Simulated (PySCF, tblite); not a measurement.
# C3H13Ge2NSi: geometry, infrared bands and NMR shifts

Aim: predict the infrared bands and NMR shifts of C3H13Ge2NSi (`[SiH3][N]([GeH3])[GeH2][CH]1CC1`).

Programs: tblite 0.8.0 and PySCF 2.14.0, with density-fitted response routines of our own. Each step states its level of theory. These are calculated values for one molecule in the gas phase, unless marked as measured. Atoms count from 0, in the outputs and in this text.

### Step 1. Starting geometry

20 atoms, charge 0, multiplicity 1; geometry from: force field or distance geometry start.

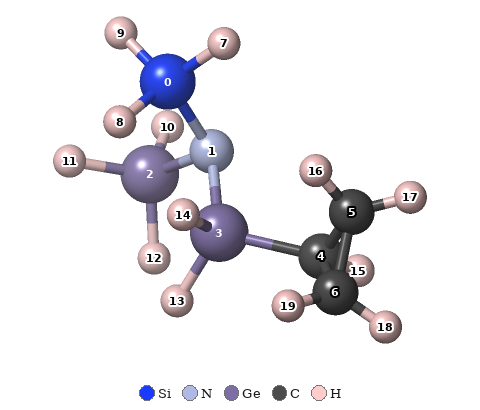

As it starts; silicon blue, nitrogen light blue, germanium purple, carbon dark grey, hydrogen pink, atoms numbered.

### Step 2. Geometry optimisation with GFN2-xTB

The job: settings as JSON, then the geometry in Å.

```
{"job": {"kind": "relax", "xc": "GFN2-xTB", "basis": "xTB"}, "charge": 0, "multiplicity": 1}
Si    -1.932800     1.475000    -0.356900
N     -1.315700    -0.154300    -0.769800
Ge    -2.678100    -1.389800    -0.440400
Ge     0.097500    -0.451500     0.420400
C      1.805600    -0.576700    -0.507700
C      2.430900     0.769700    -0.758400
C      3.016800    -0.149500     0.275600
H     -1.127800     2.465700    -1.065000
H     -1.674800     1.638800     1.093500
H     -3.379500     1.602700    -0.577700
H     -3.541700    -1.628800    -1.705900
H     -3.522200    -0.794100     0.735700
H     -2.063600    -2.698500     0.124700
H     -0.145500    -1.689900     1.330600
H      0.247100     0.767700     1.395400
H      1.940400    -1.366000    -1.257500
H      1.902500     1.696800    -0.417500
H      3.068500     0.944600    -1.637900
H      3.968400    -0.620000    -0.041200
H      2.898800     0.168900     1.337600
```

Command:

```console
$ OMP_NUM_THREADS=1 python probes_run.py task.json out
```

This one command runs all jobs of the session in turn.

Output:

```text
step      E/eV     max force
  0    -585.55086    1.167
  1    -585.66109    0.922
  2    -585.79703    0.830
  3    -585.83247    0.666
  4    -585.91757    0.508
  5    -585.94226    0.499
  6    -585.99778    0.381
  7    -586.03716    0.488
  8    -586.09393    0.609
  9    -586.13199    0.367
 10    -586.15852    0.278
 11    -586.17710    0.311
 12    -586.19911    0.506
 13    -586.22653    0.518
 14    -586.24698    0.284
 15    -586.25879    0.285
 16    -586.26893    0.252
 17    -586.28054    0.356
 18    -586.29074    0.283
 19    -586.29654    0.152
 20    -586.29980    0.119
 21    -586.30300    0.180
 22    -586.30690    0.206
 23    -586.31102    0.174
 24    -586.31434    0.124
 25    -586.31690    0.132
 26    -586.31975    0.164
 27    -586.32415    0.243
 28    -586.33001    0.256
 29    -586.33546    0.172
 30    -586.33918    0.129
 31    -586.34216    0.113
 32    -586.34543    0.169
 33    -586.34893    0.184
 34    -586.35193    0.156
 35    -586.35420    0.152
 36    -586.35629    0.126
 37    -586.35866    0.160
 38    -586.36086    0.134
 39    -586.36230    0.085
 40    -586.36315    0.062
 41    -586.36416    0.073
 42    -586.36576    0.115
 43    -586.36793    0.155
 44    -586.37025    0.136
 45    -586.37243    0.093
 46    -586.37446    0.097
 47    -586.37648    0.110
 48    -586.37841    0.118
 49    -586.38001    0.097
 50    -586.38139    0.077
 51    -586.38260    0.068
 52    -586.38359    0.079
 53    -586.38447    0.055
 54    -586.38537    0.094
 55    -586.38633    0.097
 56    -586.38731    0.085
 57    -586.38814    0.053
 58    -586.38871    0.052
 59    -586.38930    0.053
 60    -586.38994    0.058
 61    -586.39061    0.054
 62    -586.39120    0.056
 63    -586.39170    0.049
 64    -586.39216    0.056
 65    -586.39263    0.053
 66    -586.39304    0.051
 67    -586.39331    0.045
 68    -586.39352    0.036
 69    -586.39375    0.037
 70    -586.39402    0.043
 71    -586.39430    0.044
 72    -586.39452    0.033
 73    -586.39466    0.029
 74    -586.39479    0.025
 75    -586.39492    0.026
 76    -586.39504    0.023
 77    -586.39516    0.025
 78    -586.39528    0.023
 79    -586.39544    0.033
 80    -586.39561    0.032
 81    -586.39578    0.025
 82    -586.39596    0.033
 83    -586.39622    0.037
 84    -586.39665    0.052
 85    -586.39731    0.063
 86    -586.39828    0.070
 87    -586.39966    0.094
 88    -586.40165    0.108
 89    -586.40444    0.113
 90    -586.40749    0.125
 91    -586.40936    0.120
 92    -586.40189    0.264
 93    -586.41230    0.092
 94    -586.41328    0.074
 95    -586.41517    0.086
 96    -586.41706    0.104
 97    -586.41916    0.100
 98    -586.42179    0.093
 99    -586.42307    0.086
100    -586.42412    0.061
101    -586.42487    0.068
102    -586.42566    0.080
103    -586.42661    0.079
104    -586.42826    0.079
105    -586.42945    0.080
106    -586.43074    0.069
107    -586.43164    0.076
108    -586.43218    0.078
109    -586.43311    0.066
110    -586.43403    0.057
111    -586.43500    0.058
112    -586.43569    0.054
113    -586.43653    0.057
114    -586.43721    0.050
115    -586.43773    0.034
116    -586.43797    0.029
117    -586.43812    0.022
118    -586.43825    0.024
119    -586.43838    0.024
120    -586.43851    0.024
121    -586.43861    0.019
122    -586.43867    0.013
123    -586.43871    0.016
124    -586.43875    0.012
125    -586.43879    0.014
126    -586.43882    0.017
127    -586.43886    0.016
128    -586.43889    0.013
129    -586.43892    0.010
130    -586.43894    0.009
```

Relaxation path: (not every step is listed)

```
step  energy from step 0 (eV)  largest force (eV/Å)
   0                   0.0000                1.1671
   1                  -0.1102                0.9220
   2                  -0.2462                0.8298
   3                  -0.2816                0.6660
   4                  -0.3667                0.5078
   5                  -0.3914                0.4995
   6                  -0.4469                0.3806
   7                  -0.4863                0.4876
   8                  -0.5431                0.6085
  19                  -0.7457                0.1519
  30                  -0.7883                0.1287
  41                  -0.8133                0.0732
  52                  -0.8327                0.0789
  63                  -0.8408                0.0494
  74                  -0.8439                0.0254
  85                  -0.8465                0.0632
  96                  -0.8662                0.1041
 107                  -0.8808                0.0755
 118                  -0.8874                0.0236
 125                  -0.8879                0.0136
 126                  -0.8880                0.0169
 127                  -0.8880                0.0163
 128                  -0.8880                0.0134
 129                  -0.8881                0.0103
 130                  -0.8881                0.0090
```

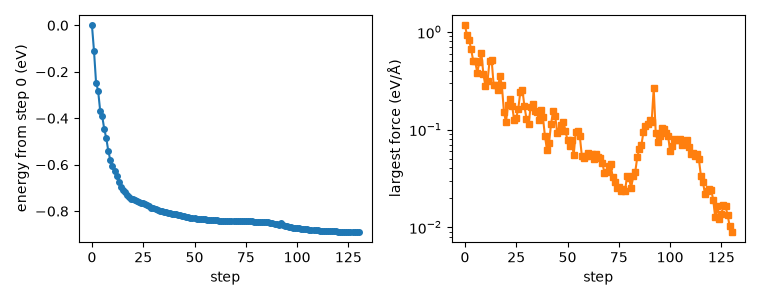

Energy and largest force along the relaxation.

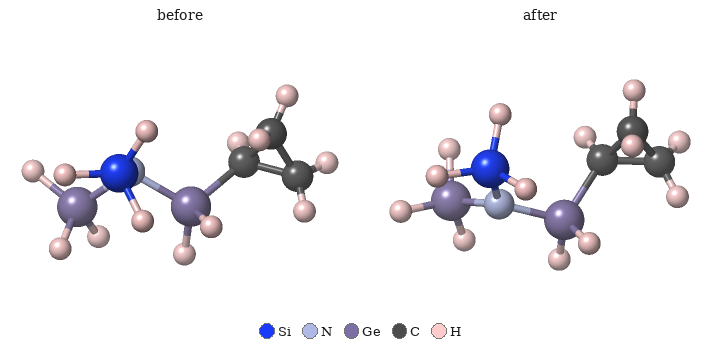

The geometry before (left) and after (right).

Distances of close pairs at the start and the end, largest changes first:

```
   bond  before (Å)  after (Å)  change (Å)
Ge2–H11       1.565      1.498      -0.068
Ge3–H14       1.568      1.511      -0.058
 Si0–N1       1.791      1.737      -0.053
Ge2–H12       1.552      1.499      -0.053
 N1–Ge2       1.868      1.821      -0.047
Ge2–H10       1.551      1.507      -0.044
Ge3–H13       1.556      1.513      -0.043
 C5–H16       1.120      1.082      -0.038
```

The final coordinates are the input of the step that follows.

### Step 3. Vibrational analysis with GFN2-xTB

The job: settings as JSON, then the geometry in Å.

```
{"job": {"kind": "ir", "xc": "GFN2-xTB", "basis": "xTB"}, "charge": 0, "multiplicity": 1}
Si    -1.852799     1.536136    -0.300655
N     -1.535437    -0.073635     0.270048
Ge    -2.486739    -1.452246    -0.445098
Ge     0.128254    -0.444862     0.952888
C      1.518180    -0.401570    -0.424669
C      2.235315     0.893937    -0.678766
C      2.952878    -0.230590    -0.016366
H     -1.270903     1.769113    -1.632109
H     -1.241927     2.438349     0.677227
H     -3.309715     1.666749    -0.359678
H     -2.141494    -1.689676    -1.892255
H     -3.941124    -1.107272    -0.347791
H     -2.165960    -2.681618     0.350698
H      0.001818    -1.794158     1.625056
H      0.410538     0.610084     1.996460
H      1.342297    -1.025757    -1.294805
H      1.966303     1.748479    -0.071933
H      2.501081     1.149147    -1.694278
H      3.711447    -0.759862    -0.574395
H      3.172838    -0.140068     1.037993
```

Output:

```text
mode    cm-1     km/mol
  1      23.2      0.03
  2      27.1      0.03
  3      63.4      0.29
  4      89.7      0.09
  5     100.9      0.37
  6     140.9      0.09
  7     161.1      0.25
  8     172.6      6.93
  9     220.2      0.31
 10     267.6     12.86
 11     347.1      5.32
 12     442.2     35.18
 13     535.9     40.12
 14     540.2     37.53
 15     557.5     34.39
 16     565.6     19.02
 17     588.5    161.43
 18     635.2     25.19
 19     698.2    423.61
 20     747.9    137.23
 21     755.0    480.90
 22     778.1    172.66
 23     784.6    357.28
 24     797.6    295.21
 25     809.7      3.59
 26     812.2    105.94
 27     816.0    181.74
 28     833.7      6.59
 29     839.7    208.21
 30     925.9    328.14
 31     958.0      5.36
 32     986.9     20.43
 33    1010.8     25.37
 34    1064.2      0.89
 35    1070.0      0.48
 36    1101.8      0.41
 37    1154.0      0.05
 38    1221.4      1.86
 39    1323.2      8.97
 40    1438.8      0.14
 41    1482.4      0.80
 42    1875.3    231.18
 43    1910.4    169.12
 44    1947.1    477.26
 45    1990.7    433.94
 46    2035.1    475.48
 47    2164.2    362.67
 48    2229.8    198.37
 49    2239.6    436.89
 50    3000.6     36.01
 51    3052.1     19.89
 52    3067.0     20.23
 53    3075.9     20.11
 54    3089.0     65.05
```

The strongest bands and the atoms that carry them (share of the mass-weighted mode):

```
cm⁻¹  km/mol                         atoms
 698   423.6            H13 50 %, H14 36 %
 755   480.9    N1 44 %, H12 12 %, H9 10 %
 785   357.3     H7 47 %, H8 21 %, H9 10 %
1947   477.3            H14 61 %, H13 34 %
1991   433.9  H12 39 %, H11 30 %, H10 28 %
2035   475.5            H11 56 %, H12 41 %
2164   362.7                       H7 96 %
2240   436.9              H9 55 %, H8 40 %
```

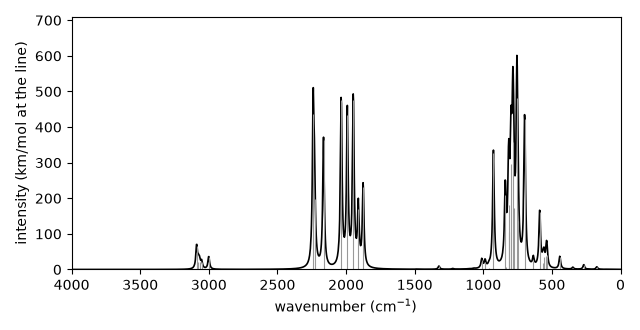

The infrared spectrum from these modes, unscaled. Lines are broadened to a width of 14 cm⁻¹ (Lorentzian).

### Step 4. Nuclear shieldings: PBE0/pcSseg-1

Same as in step 3 but for these lines:

```diff
@@ -1,2 +1,2 @@
-{"job": {"kind": "ir", "xc": "GFN2-xTB", "basis": "xTB"}, "charge": 0, "multiplicity": 1}
+{"job": {"kind": "nmr", "xc": "PBE0", "basis": "pcSseg-1"}, "charge": 0, "multiplicity": 1}
 Si    -1.852799     1.536136    -0.300655
```

With the program's defaults for keys left out, this is: GIAO PBE0/pcSseg-1 NMR shielding, non-relativistic, gas phase.

Output:

```text
coarse grid: 74040 points
cycle   1  E = -4618.9109649346  dE = -6.698e-01  |g| = 1.291e+00  |ddm| = 4.220e+00
cycle   2  E = -4618.7797885142  dE =  1.312e-01  |g| = 1.452e+00  |ddm| = 1.496e+00
cycle   3  E = -4619.0298758840  dE = -2.501e-01  |g| = 2.871e-01  |ddm| = 1.099e+00
cycle   4  E = -4619.0461664059  dE = -1.629e-02  |g| = 9.616e-02  |ddm| = 2.943e-01
cycle   5  E = -4619.0477546911  dE = -1.588e-03  |g| = 1.413e-02  |ddm| = 8.850e-02
cycle   6  E = -4619.0477987331  dE = -4.404e-05  |g| = 4.553e-03  |ddm| = 1.651e-02
cycle   7  E = -4619.0478031240  dE = -4.391e-06  |g| = 9.396e-04  |ddm| = 4.592e-03
final grid: 152456 points
cycle   8  E = -4619.0478406378  dE = -2.470e-08  |g| = 1.113e-03  |ddm| = 3.474e-03
cycle   9  E = -4619.0478404142  dE =  2.236e-07  |g| = 1.500e-03  |ddm| = 2.487e-03
cycle  10  E = -4619.0478409299  dE = -5.157e-07  |g| = 1.250e-04  |ddm| = 1.388e-03
cycle  11  E = -4619.0478409332  dE = -3.331e-09  |g| = 3.754e-05  |ddm| = 1.418e-04
cycle  12  E = -4619.0478409335  dE = -2.565e-10  |g| = 7.272e-06  |ddm| = 3.521e-05
converged SCF energy = -4619.0478409335

GIAO shielding tensors (ppm)
atom      isotropic    diamagn.    paramagn.     s11        s22        s33       span
  0 Si     393.232     881.800    -488.569    347.125    355.290    477.280    130.155
  1 N      269.751     338.052     -68.301    243.602    269.647    296.004     52.402
  2 Ge    1442.840    2755.773   -1312.934   1307.630   1343.012   1677.876    370.246
  3 Ge    1329.174    2757.278   -1428.104   1217.481   1282.273   1487.768    270.287
  4 C      186.690     251.221     -64.531    155.294    179.338    225.438     70.145
  5 C      181.954     251.276     -69.322    151.686    177.088    217.089     65.403
  6 C      186.206     257.203     -70.998    159.754    179.502    219.360     59.606
  7 H       26.693      31.483      -4.791     22.593     25.040     32.445      9.852
  8 H       26.838      31.086      -4.249     23.027     25.124     32.361      9.334
  9 H       26.833      30.272      -3.438     22.497     24.972     33.031     10.534
 10 H       26.968      29.779      -2.811     19.784     22.948     38.170     18.386
 11 H       27.105      29.101      -1.996     19.990     22.331     38.993     19.003
 12 H       27.131      29.276      -2.145     19.684     24.025     37.683     18.000
 13 H       26.703      30.876      -4.173     19.094     23.336     37.678     18.585
 14 H       27.516      31.504      -3.988     20.839     23.440     38.270     17.431
 15 H       31.594      33.601      -2.007     23.644     29.515     41.624     17.979
 16 H       31.309      32.293      -0.984     25.259     29.204     39.465     14.206
 17 H       30.909      30.802       0.107     25.347     25.926     41.455     16.108
 18 H       31.078      30.680       0.398     24.837     26.312     42.086     17.249
 19 H       31.601      32.212      -0.611     24.680     29.514     40.610     15.931
```

Wall time 1.9 min (1 thread of Arm Neoverse N1, shared host); peak memory 1.1 GiB.

The references, computed at this level on geometries of the same kind, shield at (ppm): 1H TMS 31.72, 13C TMS 186.9, 29Si TMS 349.2, 15N NH3 267.7, 73Ge GeMe4 1331. Their shielding less the atom's gives the shift. The references are single molecules in the gas phase, so shifts against H2O, NH3, PH3, H3PO4 or CFCl3 are not on the usual liquid scales and can be off by tens of ppm. Atoms listed in one row are averaged.

```
        atoms                               environment  σ (ppm)  δ (ppm)
       C5, C6                three-membered-ring carbon    184.1      2.8
           C4                three-membered-ring carbon    186.7      0.2
   H7, H8, H9         hydrogen on a silicon bonded to N    26.79     4.93
H10, H11, H12       hydrogen on a germanium bonded to N    27.07     4.65
     H13, H14    hydrogen on a germanium bonded to C, N    27.11     4.61
     H17, H18  hydrogen on a three-membered-ring carbon    30.99     0.72
     H16, H19  hydrogen on a three-membered-ring carbon    31.46     0.26
          H15  hydrogen on a three-membered-ring carbon    31.59     0.12
          Si0                  silicon bonded to N, 3 H    393.2    -44.1
           N1               nitrogen bonded to 2 Ge, Si    269.8     -2.0
          Ge3             germanium bonded to C, N, 2 H     1329        2
          Ge2                germanium bonded to N, 3 H     1443     -112
```

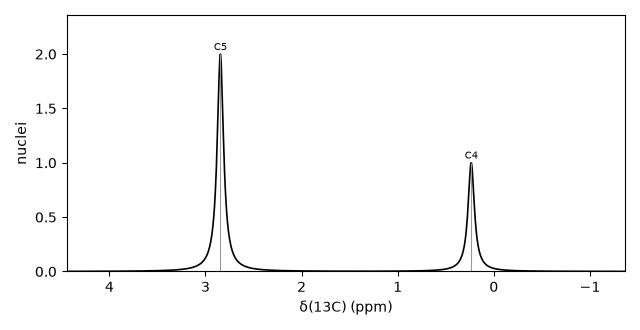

13C lines at the computed shifts, without couplings. Lines are broadened to a width of 0.08 ppm (Lorentzian).

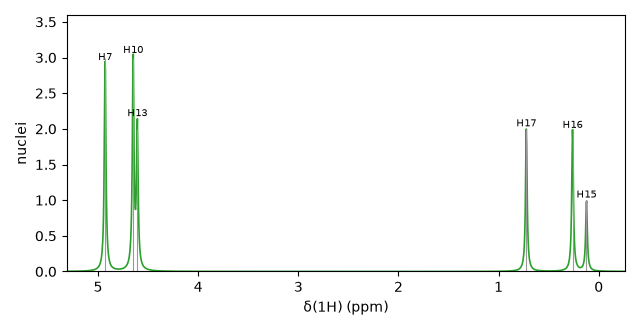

1H lines at the computed shifts, without couplings. Lines are broadened to a width of 0.02 ppm (Lorentzian).

The run also stored atomic charges by several schemes (e):

```
 atoms  Mulliken    IAO  Hirshfeld  ESP fit
   Si0      0.65   0.73       0.32     0.47
    N1     -1.20  -0.95      -0.35    -0.48
   Ge2      0.45   0.61       0.34     0.33
   Ge3      0.72   0.75       0.38     0.23
    C4     -0.56  -0.40      -0.13    -0.15
C5, C6     -0.19  -0.28      -0.09    -0.31
```

Mulliken charges:

Si0 0.65; N1 -1.20; Ge2 0.45; Ge3 0.72; C4 -0.56; C5 -0.19; C6 -0.18; H7 -0.09; H8 -0.11; H9 -0.10; H10 -0.02; H11 -0.01; H12 -0.01; H13 0.00; H14 0.00; H15 0.13; H16 0.13; H17 0.13; H18 0.13; H19 0.13

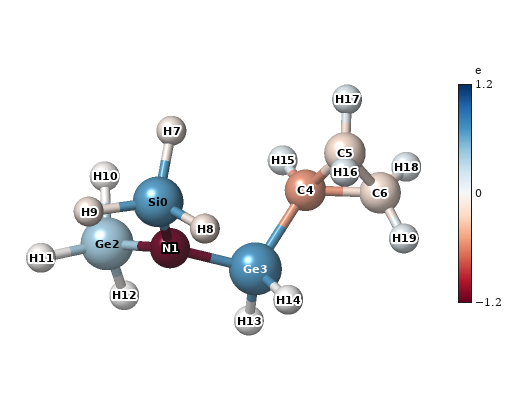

Mulliken charges, as colours on the atoms.

Mayer bond orders: Si0–N1 0.93, N1–Ge2 0.82, N1–Ge3 0.77, Ge3–C4 0.86, C4–C5 0.93, C5–C6 0.98, C6–C4 0.93.

Ring of atoms C4, C5, C6: NICS(0) -44.8, NICS(1) -8.7, NICS(1)zz -23.2 ppm (means of both faces).

In rings of three or four atoms NICS is ruled by the nearby σ bonds, so it says little on aromaticity.

### Step 5. Results

| quantity | value |
| --- | --- |
| strongest single infrared mode (GFN2-xTB) | 755 cm⁻¹, 481 km/mol |
| zero-point energy (GFN2-xTB) | 85.2 kcal/mol |
| 13C shifts against TMS (PBE0/pcSseg-1, means over atoms taken as alike) | 2.8, 0.2 ppm |
| 1H shifts against TMS (PBE0/pcSseg-1, means over atoms taken as alike) | 4.93, 4.65, 4.61, 0.72, 0.26, 0.12 ppm |
| 29Si shifts against TMS (PBE0/pcSseg-1) | -44.1 ppm |
| 15N shifts against NH3 (PBE0/pcSseg-1) | -2.0 ppm |
| 73Ge shifts against GeMe4 (PBE0/pcSseg-1) | 2, -112 ppm |

**Reading.** Over 130 steps the energy fell by 0.888 eV; of the close pairs, Ge2–H11 changed most, 1.565 to 1.498 Å. All 54 modes are real, so the xTB geometry is a minimum. The strongest single mode, at 755 cm⁻¹, has its largest shares on N1, H12 and H9 (the list is cut at 3 atoms). GFN2-xTB is a fitted tight-binding method: band positions and strengths are rough. Its intensities can rank the bands wrongly. At PBE0/pcSseg-1: Shielding is most anisotropic at Ge2 (span 370 ppm, paramagnetic term -1313 ppm). Spin-orbit coupling is left out, which matters for shieldings and couplings at and beside the heavy atoms.
